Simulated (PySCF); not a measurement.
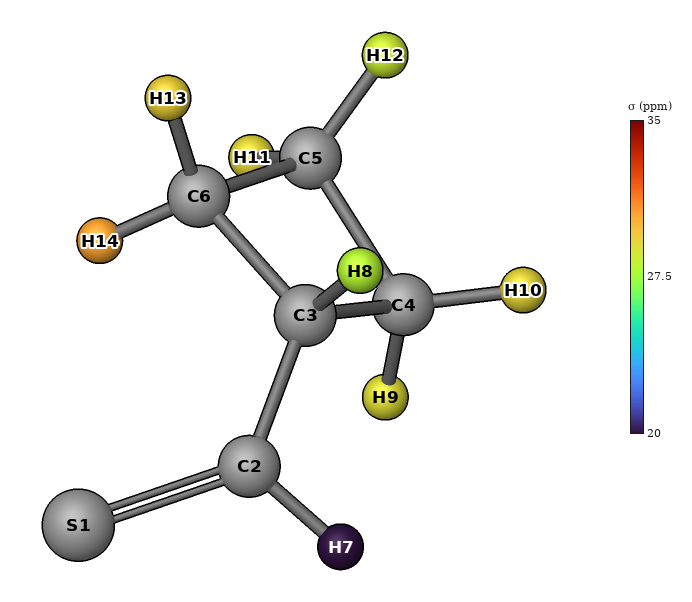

Atoms are coloured by their isotropic NMR shieldings (H only, the others grey). Geometry: a frame of a GFN2-xTB molecular-dynamics simulation, not a minimum. Method: GIAO PBE0/pcSseg-1 NMR shielding, non-relativistic, gas phase (PySCF 2.14.0).

List the isotropic NMR shieldings of the H atoms.

| atom | σ (ppm) |
| --- | --- |
| H7 | 20.06 |
| H8 | 27.94 |
| H9 | 28.91 |
| H10 | 29.17 |
| H11 | 29.14 |
| H12 | 28.39 |
| H13 | 29.34 |
| H14 | 30.46 |

Cost: the PBE0/pcSseg-1 NMR shielding run behind this (14 atoms in its input) took 35 s (wall time) on one thread (processor not recorded).
